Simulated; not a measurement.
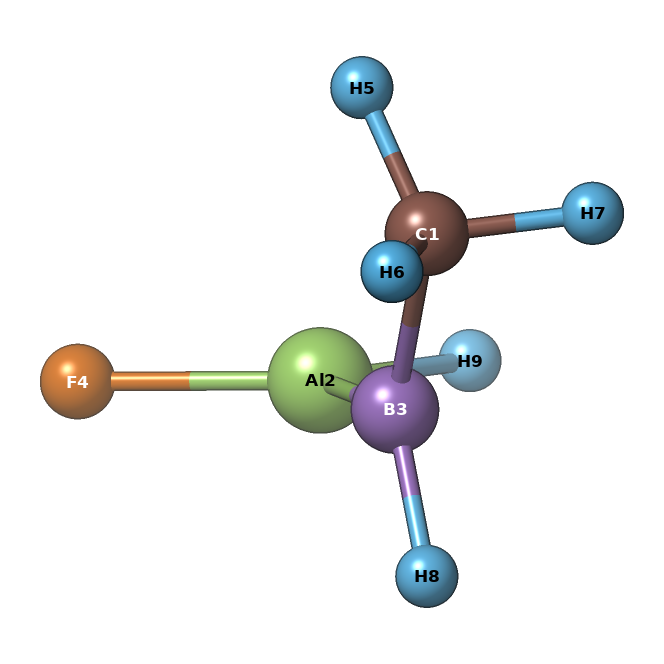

Al2 lies behind B3. The molecule seen a little off the B3–Al2 bond, B3 in front. Distant atoms are faded towards the background colour. The computed structure is the end point of a PBE0-D4/def2-TZVP optimisation. No frequency run is at hand to confirm it as a minimum.

**What is the torsion angle C1–B3–Al2–F4? The sign is positive where the front bond must turn clockwise to cover the back bond.**

−92°, about perpendicular.

A run of the PBE0-D4/def2-TZVP calculation behind this (9 atoms in its input) took 16 s of wall time on 2 threads of Intel Xeon 6975P-C. The host was shared, and the program was a development build.
